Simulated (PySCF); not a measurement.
Atomic calculation for Zr⁻

System: Zr⁻, configuration 1s2 2s2 2p6 3s2 3p6 3d10 4s2 4p6 4d3 5s2, multiplicity 4.
Method: unrestricted HF, aug-cc-pVDZ-PP with ECP28, scalar-relativistic core potential (PySCF).

### Log (extracts)
```
damping factor = 0
level_shift factor = 0
DIIS = <class 'pyscf.scf.diis.CDIIS'>
diis_start_cycle = 1
diis_space = 10
diis_damp = 0
SCF conv_tol = 1e-09
SCF conv_tol_grad = None
number electrons alpha = 8  beta = 5
cycle= 1 E= -46.2948081448897  delta_E= -0.0031  |g|= 0.0143  |ddm|= 0.0467
cycle= 2 E= -46.2949101635501  delta_E= -0.000102  |g|= 0.00277  |ddm|= 0.00962
cycle= 3 E= -46.2949151336008  delta_E= -4.97e-06  |g|= 0.000291  |ddm|= 0.0116
cycle= 4 E= -46.294915440404  delta_E= -3.07e-07  |g|= 0.000168  |ddm|= 0.00241
cycle= 5 E= -46.2949155514555  delta_E= -1.11e-07  |g|= 2.83e-05  |ddm|= 0.00355
cycle= 6 E= -46.2949155601366  delta_E= -8.68e-09  |g|= 1.22e-05  |ddm|= 0.0012
cycle= 7 E= -46.2949155625091  delta_E= -2.37e-09  |g|= 4.39e-06  |ddm|= 0.000752
cycle= 8 E= -46.2949155628188  delta_E= -3.1e-10  |g|= 3.42e-07  |ddm|= 0.000318
converged SCF energy = -46.2949155628188  <S^2> = 4.137775  2S+1 = 4.1894033
```

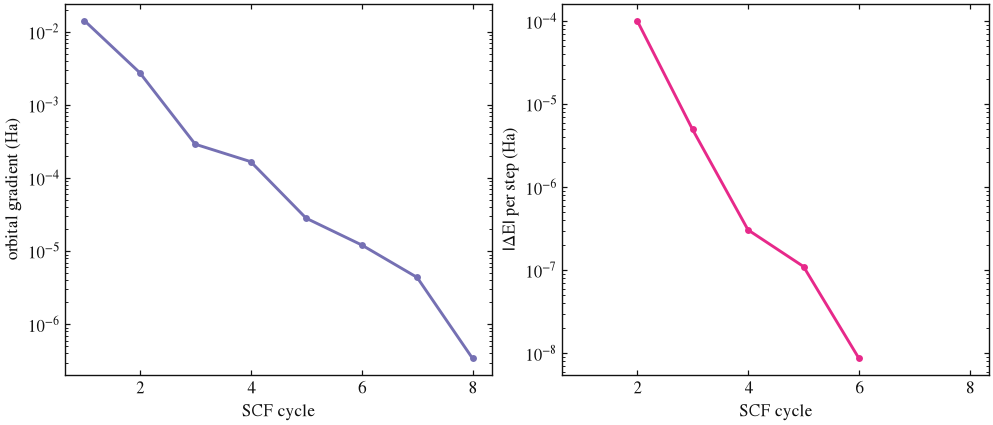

Convergence: orbital gradient and change of the energy from step to step (the smallest changes aren't drawn) against the SCF cycle. The residual falls at every step. It goes from 0.014 to 3.4×10⁻⁷ in 8 steps.

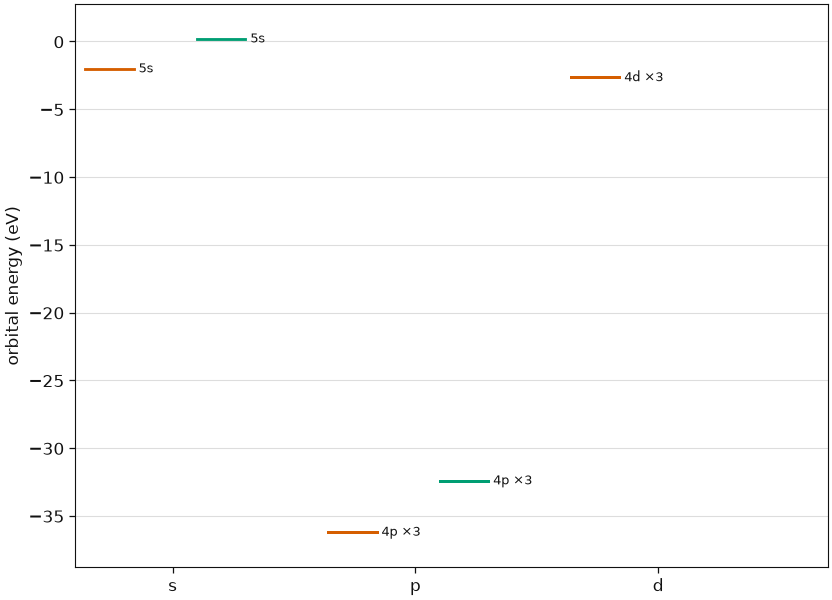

Orbital energies of the mean field, from the top down to −36.2 eV, by angular momentum, α spin at the left of each column and β at the right; ×n counts the orbitals under one label. The highest filled orbital is 5s β at 0.183 eV, the lowest empty one p β at 2.67 eV. A filled level above zero isn't a property of the atom (see the remarks).

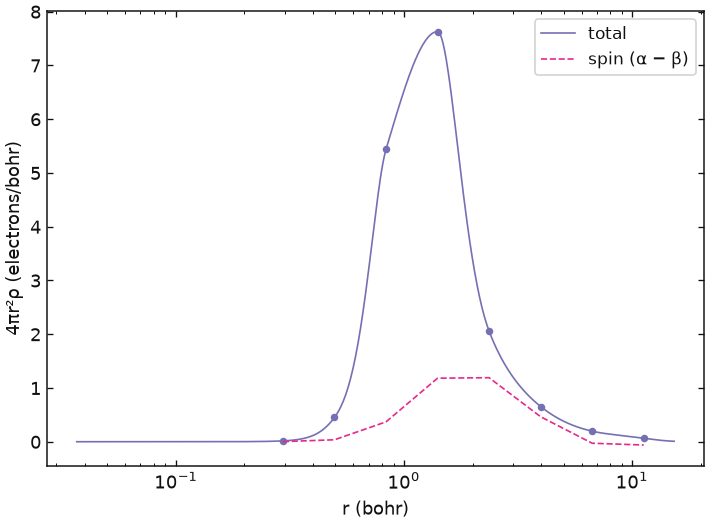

Spherically averaged radial density 4πr²ρ of the mean field (valence electrons alone, under a core potential) and its spin part; markers are the stored points, which are sparse, and the line is a monotone interpolation between them. The largest stored value is 7.63 electrons/bohr at r = 1.4 bohr. Root-mean-square radii of the shells: 4s 1.31, 4p 1.49, 4d 2.71, 5s 6.75 bohr. That of 5s is set by the basis, since the level lies above zero.

### Input file
```python
from pyscf import gto, scf, dft, mp, cc
mol = gto.M(atom="Zr 0 0 0", charge=-1, spin=3, symmetry="D2h",
            basis="aug-cc-pVDZ-PP",
            ecp="aug-cc-pVDZ-PP")
mf = scf.UHF(mol)
mf.irrep_nelec = {'Ag': (2, 2), 'B1g': (1, 0), 'B2g': (1, 0), 'B3g': (1, 0), 'B1u': (1, 1), 'B2u': (1, 1), 'B3u': (1, 1)}
mf.kernel()
```

The script is an equivalent of what the driver set up; the driver started from orbitals of its own, so the log can be shorter than this script's would be, and it computed the properties (radii, ⟨L²⟩, response) afterwards. It held the occupations shell by shell, which the script's counts by irreducible representation don't always enforce.

### Key numbers

| quantity | value |
| --- | --- |
| outcome | converged; a filled orbital lies above zero |
| total energy (valence electrons, under a core potential) | −46.294916 hartree |
| ⟨S²⟩ | 4.138 |
| ⟨L²⟩ | 12.03 |
| SCF iterations | 8 |
| hardware | 1 CPU thread, shared host |
| CPU time | 0.98 s (integrals apart) |

### Notes

The highest filled orbital (5s, 0.183 eV) lies above zero. Hartree–Fock in this basis doesn't bind the extra electron, and only the finite basis holds it.
